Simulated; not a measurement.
# States layer by layer in Ca/Au(100)

The density of states of Ca/Au(100), projected onto the atoms of each layer (PBE, 5 × 5 k-points in the plane). Symbols along the top name the layers, the dashed line is the Fermi level. The brightest or darkest 1 % of values share one colour.

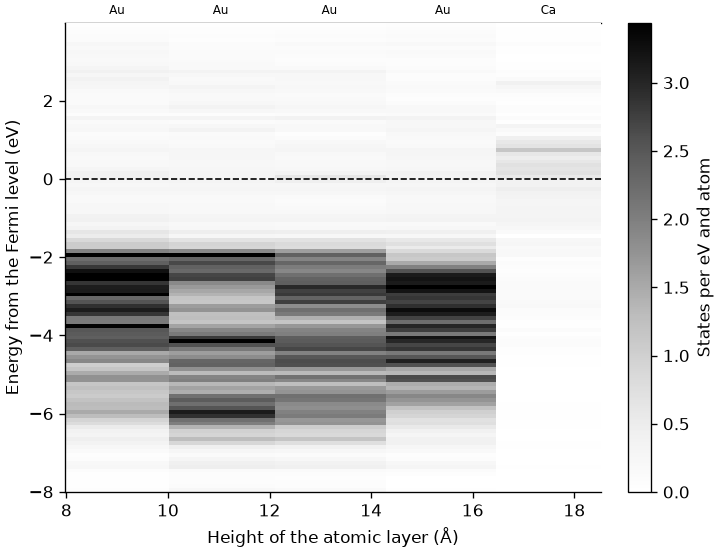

Within 1 eV of the Fermi level the Ca layer at 17.5 Å (one atom a cell, where full layers have four) has the most states, 0.51 per eV and atom, and the Au layers at 11.0 and 13.2 Å the fewest, 0.24. There is one Ca atom to 33.3 Å² of surface. Ca sits on the upper face alone, at bridge sites; whether it would rather sit elsewhere isn't told here. The lower face is bare. Spin–orbit coupling is left out.

Unless a measurement is named, the values are calculated.

Measured cost: 7.5 min on 4 threads of Intel Xeon Platinum 8259CL at 2.50GHz (Skylake/Cascade Lake), shared host (relaxation of atoms and DOS, PBE, CaAu16, 17 atoms, k-mesh 5×5×1, cutoff 420 eV).
